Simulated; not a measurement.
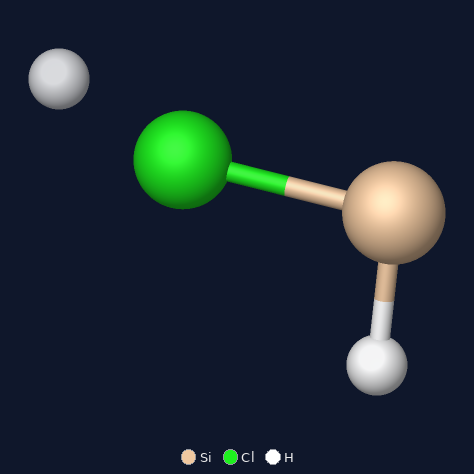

A ball-and-stick model of a molecule. Every bond is drawn as one stick, whatever its order.

State: charge −1, singlet. Computed geometry: PBE-D4/def2-SVPD optimisation. No frequency run is at hand to confirm it as a minimum.

**What is the molecular formula?**

ClH2Si(-), 4 atoms: 1 chlorine, 2 hydrogen and 1 silicon. Judged by distances it falls into 2 fragments: ClHSi, H.

**What is the point group of this geometry?**

C1.

**How many sets of symmetry-equivalent atoms are there?**

4: 1 Si, 1 Cl, 1 H, 1 H.

**Count the bonded pairs by element.**

1 Cl–Si, 1 Si–H. Sticks follow a distance rule.

Time and hardware: the run behind this (4 atoms in its input) needed 11 s of wall time on 2 threads of Intel Xeon Platinum 8175M. The host was shared, and the program was a development build.
